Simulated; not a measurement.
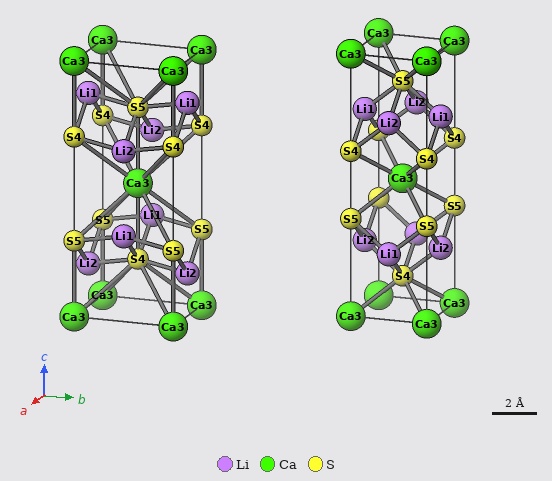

Two geometries of crystalline Li2CaS2 (built on the Y2TeS2-71 type type), drawn at one scale. One is the start of a relaxation, the other its converged end. The picture is a ball-and-stick view of the conventional cell (2 times the calculation's cell), seen slightly off an axis. Lengths and directions refer to the drawn axes.

Computed with DFT, PBEsol, plane waves, PAW. Settings: plane-wave cutoff 420 eV; k-point mesh 8 × 8 × 8; occupations fermi dirac; smearing width 0.03 eV; no spin polarisation; cell and atoms relaxed; force threshold 0.01 eV/Å; at most 120 steps.

**Which one is relaxed?**

The right one is the relaxed one. The largest moves relative to the cell, 1.04 Å, are those of Li1 and Li2. Li2 goes along +c. By element the largest moves are Li 1.04 Å, S 0.93 Å. Ca stays in place. The drawn cell changes as follows: a 3.765 → 3.678 Å (−2.3 %), b 4.805 → 3.678 Å (−23.4 %), c 12.102 → 12.423 Å (+2.7 %); the volume changes by −23.2 %. Some distances before and after: Ca3–S4 3.588 → 4.613 Å, Ca3–S4 (another image) 3.922 → 3.053 Å, Li1–Ca3 2.758 → 3.610 Å, Li1–S4 2.453 → 2.378 Å. Bond angles that change, for instance: S5–Li1–S5 158.9° → 101.3°, Li1–S5–Li1 158.9° → 101.3°, Li1–S5–Li2 96.7° → 66.3°. The space group (tolerance 0.01 Å) goes from Immm (No. 71) to I4/mmm (No. 139). The energy falls by 5.742 eV per cell of the calculation in 10 accepted moves (11 points after the start). The largest force component goes from 2 to 0.0015 eV/Å. Pressure: −2.29 GPa at the start and 0.00 GPa at the end. At 1 point the geometry stayed and the basis and grid were re-selected for the new cell (energy shift of 0.5 meV per cell of the calculation at most each time).

Time and hardware: the PBEsol relaxation behind this (5 atoms in its input) took 62 s on 2 threads of Arm Neoverse V1, with a peak memory of 0.49 GiB. Command: `dft run input.yaml --threads 2 --pin off --max-ram 2211MiB --backend cpu --events-out ev --progress --plain --runs-dir out`. The host was shared with other jobs. The program was a development build.
